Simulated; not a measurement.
**C4H4O (furan): B3LYP/6-31G(d) (spherical functions)**

Aim: the electronic atomisation energy of C4H4O (furan) at B3LYP/6-31G* (spherical functions), from 4 runs. 

The calculation is run with an electronic-structure code.

**1. The structure to begin with**

The species is C4H4O (9 atoms), typed as a singlet with charge 0. As SMILES, `c1ccoc1`. Geometry: relaxed at PBE0-D4/def2-TZVP.

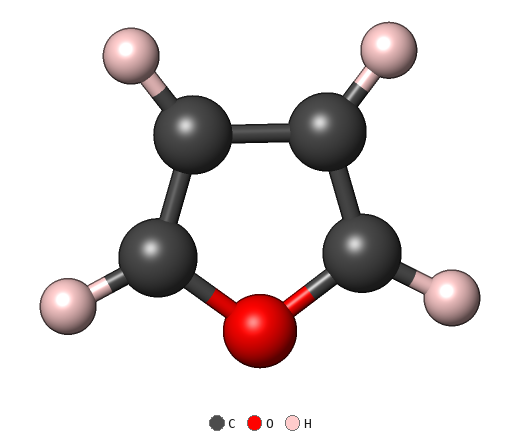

Viewed from a chosen angle; carbon dark grey, oxygen red, hydrogen pink.

**2. The energy at B3LYP/6-31G(d) (spherical functions)**

The input, in.yaml:

```yaml
crystal:
  periodic: [false, false, false]
  atoms:
    - {symbol: C, position_ang: [0.281100, 0.977400, -0.084000]}
    - {symbol: C, position_ang: [0.817600, -0.248800, -0.579600]}
    - {symbol: C, position_ang: [-0.000500, -1.224800, -0.122600]}
    - {symbol: O, position_ang: [-1.001000, -0.697400, 0.616400]}
    - {symbol: C, position_ang: [-0.817300, 0.641100, 0.630900]}
    - {symbol: H, position_ang: [0.663600, 1.973100, -0.240900]}
    - {symbol: H, position_ang: [1.694300, -0.382300, -1.192800]}
    - {symbol: H, position_ang: [-0.006600, -2.296600, -0.230700]}
    - {symbol: H, position_ang: [-1.542600, 1.212000, 1.186300]}
basis:
  gaussian: {orbitals: 6-31G_st_-spherical.json}
total_charge: 0
hamiltonian: {xc: {name: B3LYP}}
accuracy: high
output: {orbitals: {seedname: orbitals}}
```

The basis set 6-31G* is read from a file made from the Basis Set Exchange's data (not shown).

Run with:

```
$ dft run in.yaml --threads 1 --pin off --max-ram 3480MiB --events-out events.jsonl --progress --plain --runs-dir runs
```

What it wrote:

```text
Warning: RAYON_NUM_THREADS=1 ignored (pool sized by the plan → 1); use --threads N
Functional definition: B3LYP
  name "B3LYP"
  parameter a0 = 0.2
  parameter ax = 0.72
  parameter ac = 0.81
  exchange = (1 - a0 - ax)*slater_x + ax*b88_x + a0*exact_x
  correlation = (1 - ac)*vwn_rpa_c + ac*lyp_c
1909 factors; integrals over basis functions are off by at most 2.8e-9 eV
mean field evaluation 1: about -6254.1993 eV, gradient 4.3e1 eV
mean field evaluation 2: about -6253.2827 eV, gradient 4.7e1 eV
mean field evaluation 4: about -6258.7888 eV, gradient 3.9e0 eV
mean field evaluation 8: about -6259.0505 eV, gradient 2.9e-1 eV
mean field evaluation 16: about -6259.0507 eV, gradient 2.8e-5 eV
mean field -6259.05069155 eV, -230.0158703775 hartree, gradient 1.8e-8 eV, S^2 0.000000; 0 other end points of the search recorded, 0 dependent functions left out
reference -6259.05072281 eV, -230.0158715262 hartree; 18, 18 occupied and 60, 60 virtual orbitals, 1909 factors
Total energy: -6259.05072281 eV, -230.0158715262 hartree
```

Wall time 6.9 s (1 thread of Arm Neoverse V2, shared host); peak memory 0.25 GiB.

**3. The C atom at the same level**

The input, job.yaml:

```yaml
crystal:
  periodic: [false, false, false]
  atoms:
    - {symbol: C, position_ang: [0.000000, 0.000000, 0.000000]}
basis:
  gaussian:
    orbitals: 6-31G_st_-spherical.json
magnetization:
  spin_polarized: true
  initial_magnetization: 2
hamiltonian:
  xc: {name: B3LYP}
accuracy: high
```

The basis set 6-31G* is read from a file made from the Basis Set Exchange's data (not shown).

Run the same way, it converges to -37.84469 Eh (log not shown).

**4. The H atom**

The input, molecule.yaml:

```yaml
basis:
  gaussian: {orbitals: "6-31G*"}
crystal:
  periodic: [false, false, false]
  atoms:
    - symbol: H
      position_ang: [0.000000, 0.000000, 0.000000]
magnetization: {spin_polarized: true, initial_magnetization: 1}
hamiltonian: {xc: {name: B3LYP}}
accuracy: high
```

Run with:

```
$ dft run molecule.yaml --threads 1 --pin off --max-ram 3480MiB --events-out events.jsonl --progress --plain --runs-dir runs
```

What it wrote (excerpt; [...] marks lines left out):

```text
Warning: RAYON_NUM_THREADS=1 ignored (pool sized by the plan → 1); use --threads N
[... 7 set-up lines as earlier in the session ...]
3 factors; integrals over basis functions are off by at most 5.4e-10 eV
mean field evaluation 1: about -13.6135 eV, gradient 2.1e-1 eV
mean field evaluation 2: about -13.6127 eV, gradient 2.0e-1 eV
mean field evaluation 4: about -13.6131 eV, gradient 4.2e-7 eV
mean field evaluation 8: about -13.6131 eV, gradient 8.0e-10 eV
mean field -13.61309805 eV, -0.5002721262 hartree, gradient 8.6e-9 eV, S^2 0.750000; 0 other end points of the search recorded, 0 dependent functions left out
reference -13.61311596 eV, -0.5002727842 hartree; 1, 0 occupied and 1, 2 virtual orbitals, 3 factors
Total energy: -13.61311596 eV, -0.5002727842 hartree
```

Run time: 0.1 s. Hardware: 1 thread of Arm Neoverse V2, shared host.

**5. The O atom at the same level**

The input, input.yaml:

```yaml
crystal:
  periodic: [false, false, false]
  atoms:
    - {symbol: O, position_ang: [0.000000, 0.000000, 0.000000]}
basis:
  gaussian: {orbitals: 6-31G_st_-spherical.json}
magnetization: {spin_polarized: true, initial_magnetization: 2}
hamiltonian: {xc: {name: B3LYP}}
accuracy: high
```

The basis set 6-31G* is read from a file made from the Basis Set Exchange's data (not shown).

Run the same way, it converges to -75.05940 Eh (log not shown).

**6. Summary of results**

Level: B3LYP/6-31G* (spherical functions).

| quantity | value |
| --- | --- |
| molecule: total energy | -230.01587 Eh |
| molecule: HOMO energy | -6.11 eV |
| molecule: LUMO energy | 0.63 eV |
| molecule: HOMO–LUMO gap | 6.74 eV |
| C atom: total energy | -37.84469 Eh |
| C atom: ⟨S²⟩ | 2.002 |
| H atom: total energy | -0.50027 Eh |
| H atom: ⟨S²⟩ | 0.750 |
| O atom: total energy | -75.05940 Eh |
| O atom: ⟨S²⟩ | 2.002 |
| electronic atomisation energy | 42.901 eV |

In words: Taking the molecule apart into free atoms costs 42.90 eV (989 kcal/mol), before zero-point energy and without spin-orbit coupling.
